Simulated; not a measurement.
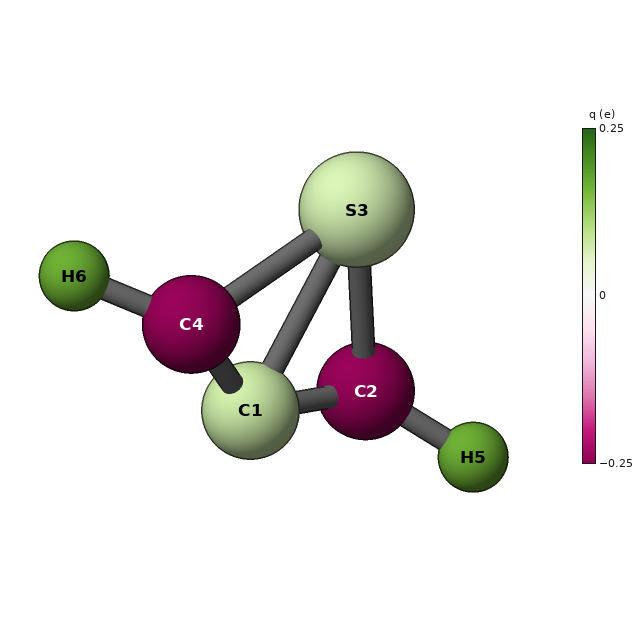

Atoms are coloured by their Mulliken charges. The computed structure is the end point of a PBE0-D4/def2-TZVP optimisation. No frequency run is at hand to confirm it as a minimum. Properties computed with RKS PBE0-D4/def2-TZVP.

**Which atom carries the highest charge (most positive or least negative)?**

H5, H6 (0.17 e).

**And the lowest?**

C2, C4 (−0.24 e).

List the Mulliken charges.

| atom | value (e) |
| --- | --- |
| C1 | 0.08 |
| C2 | −0.24 |
| S3 | 0.07 |
| C4 | −0.24 |
| H5 | 0.17 |
| H6 | 0.17 |

Mulliken values depend strongly on the basis set and can even reverse the polarity of a bond.

A run of the PBE0-D4/def2-TZVP calculation behind this (6 atoms in its input) took 16 s of wall time on 2 threads of Arm Neoverse V2. The host was shared, so the time is rough. The program was a development build.
